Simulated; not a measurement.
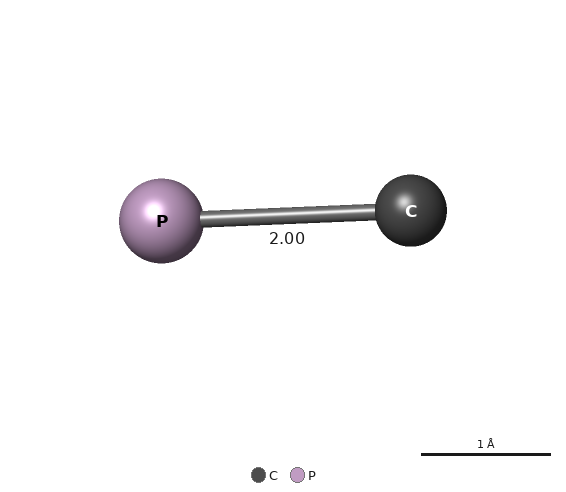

State: neutral, doublet. Geometry: a fixed input geometry, not necessarily a minimum. Basis: cc-pVTZ on C; cc-pV(T+d)Z on P. Computed at fixed atoms with the program. R, U and RO name restricted, unrestricted and restricted open-shell orbitals; core potentials come with def2 and Stuttgart sets past Kr, some runs use density fitting (about 1 meV), and each entry rests on the lowest determinant that the runs found.

```xyz
2
charge 0, multiplicity 2
C     0.0000    0.0000   -0.9997
P     0.0000    0.0000    0.9997
```

Give total energies (hartree) and correlation energies for RO-CCSD(T) (6 frozen); U-CCSD(T) (6 frozen).

```tsv
method	energy (Eh)	correlation (mEh)
U-CCSD(T) (6 frozen)	-378.7161	-312.7
RO-CCSD(T) (6 frozen)	-378.7162	-317.0
```
